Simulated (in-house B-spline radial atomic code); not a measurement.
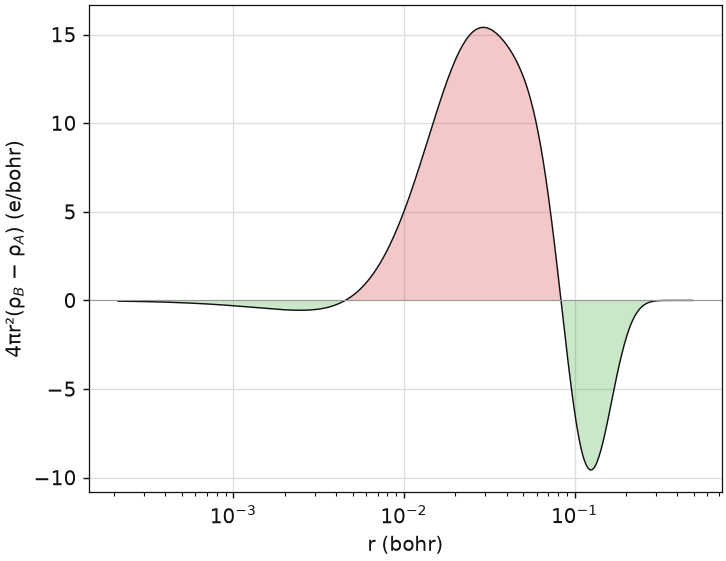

Am⁷⁵⁺ (Z = 95, 20 electrons) was computed in two configurations: [He] 2s2 2p5 3s2 3p6 3d3 (2p1/2: 1, 2p3/2: 4, 3d3/2: 1.2, 3d5/2: 1.8); [Ne] 3s1 3p6 3d3 (open shells shared over both j by 2j + 1). Level of theory: Dirac-Hartree-Fock, average of configuration, Fermi nucleus, basis-set limit. Computed with an in-house B-spline radial code.

The plot shows the radial density of run B less that of run A; on the logarithmic r axis, areas aren't charges.

**Which run is A and which is B? Where does the charge move?**

A is [He] 2s2 2p5 3s2 3p6 3d3 (2p1/2: 1, 2p3/2: 4, 3d3/2: 1.2, 3d5/2: 1.8); B is [Ne] 3s1 3p6 3d3 (open shells shared over both j by 2j + 1). B holds 0.78 electrons more than A where the difference is positive (most at r = 0.029 bohr) and 0.78 electrons fewer where it is negative (most at r = 0.13 bohr), with no net change. The energy of B less that of A is −17.62 keV.

Timing: of two timed runs behind this, the shorter needed 0.38 s of wall time and the longer 0.41 s, on one thread (processor not recorded).
